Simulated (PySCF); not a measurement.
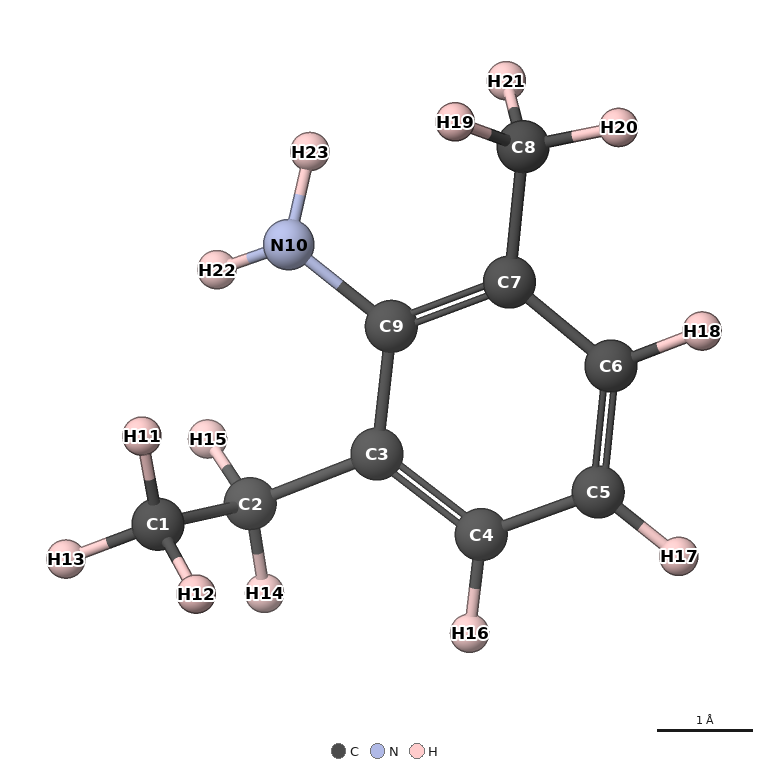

The geometry was computed by an optimisation with PBE0-D3(BJ)/def2-SVP. No frequency run is at hand to confirm it as a minimum.

Give these bond angles: C1–C2–C3, C1–C2–H15, C2–C1–H12, C2–C3–C4, C2–C3–C9, C3–C2–H15, C3–C4–C5, C3–C4–H16, C5–C4–H16, C6–C5–H17, C7–C8–H21, C7–C9–N10.

```json
{"angle": "C1–C2–C3", "degrees": "113.3"}
{"angle": "C1–C2–H15", "degrees": "109.6"}
{"angle": "C2–C1–H12", "degrees": "110.4"}
{"angle": "C2–C3–C4", "degrees": "120.5"}
{"angle": "C2–C3–C9", "degrees": "120.6"}
{"angle": "C3–C2–H15", "degrees": "110.2"}
{"angle": "C3–C4–C5", "degrees": "121.6"}
{"angle": "C3–C4–H16", "degrees": "118.5"}
{"angle": "C5–C4–H16", "degrees": "119.9"}
{"angle": "C6–C5–H17", "degrees": "120.5"}
{"angle": "C7–C8–H21", "degrees": "112.0"}
{"angle": "C7–C9–N10", "degrees": "119.4"}
```

Time and hardware: the PBE0-D3(BJ)/def2-SVP geometry optimisation behind this (23 atoms in its input) took 76 s of wall time on one thread (processor not recorded).
